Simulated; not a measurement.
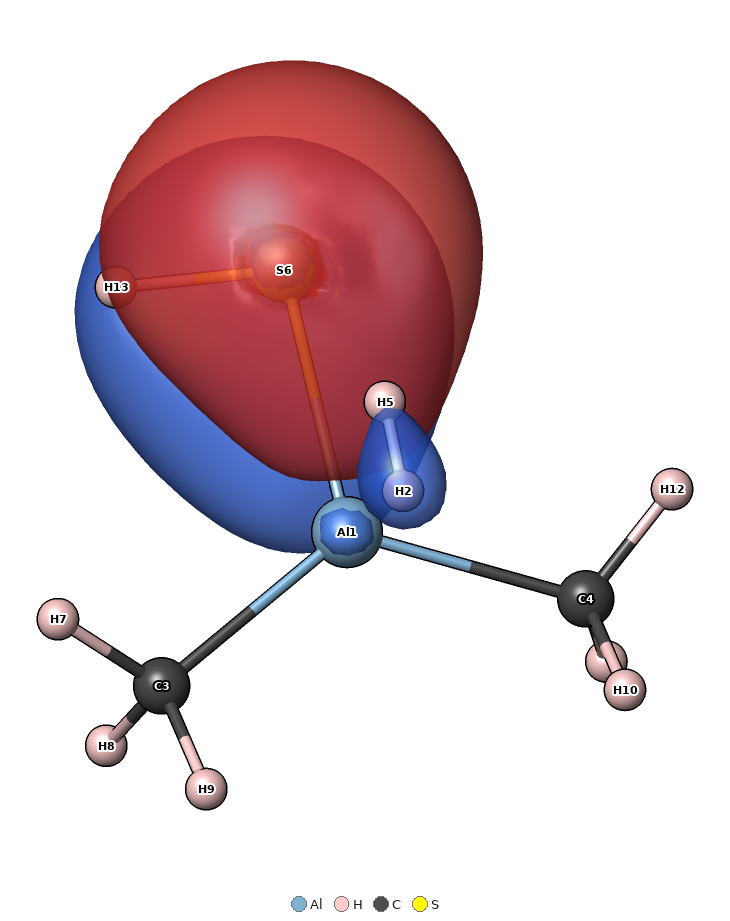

Figure. C$_{2}$H$_{7}$AlS···H$_{2}$. The HOMO at ±0.08 Å⁻³ᐟ² (red and blue are the two phases), seen across its widest extent.

The product side of a reaction path; geometry: PBE0-D4/def2-TZVP.

Computed with RKS PBE0-D4/def2-TZVPP.

Input

```
crystal:
  periodic: [false, false, false]
  atoms:
    - {symbol: Al, position_ang: [-0.282806, 0.330759, 0.105657]}
    - {symbol: H, position_ang: [1.927673, -0.255039, -1.094841]}
    - {symbol: C, position_ang: [0.283952, -0.879290, 1.527038]}
    - {symbol: C, position_ang: [-1.229329, -0.209945, -1.509179]}
    - {symbol: H, position_ang: [1.965618, 0.490401, -1.006344]}
    - {symbol: S, position_ang: [-0.059970, 2.502099, 0.405230]}
    - {symbol: H, position_ang: [1.170125, -0.515514, 2.053874]}
    - {symbol: H, position_ang: [-0.510680, -0.988243, 2.273108]}
    - {symbol: H, position_ang: [0.504408, -1.880565, 1.145663]}
    - {symbol: H, position_ang: [-0.856051, -1.159896, -1.902998]}
    - {symbol: H, position_ang: [-2.294962, -0.350184, -1.297641]}
    - {symbol: H, position_ang: [-1.154627, 0.538713, -2.302038]}
    - {symbol: H, position_ang: [0.536647, 2.376606, 1.602472]}
basis:
  gaussian: {orbitals: def2-TZVPP}
hamiltonian: {xc: pbe0, dispersion: d4}
output: {orbitals: {seedname: orbitals}}
```

Run with:

```sh
dft run in.yaml --threads 4 --pin off --events-out ev --progress --plain --max-ram 9574MiB
```

Describe this orbital and give its energy.

Answer. By Hirshfeld shares it lies mainly on S6 (about 85 %); largely a lone pair of S6. Its energy is −7.36 eV.

Cost: the PBE0-D4/def2-TZVPP run behind this (13 atoms in its input) needed 3.3 s of wall time on 4 threads of Arm Neoverse V1. The host was shared with other jobs. The program was a development build.
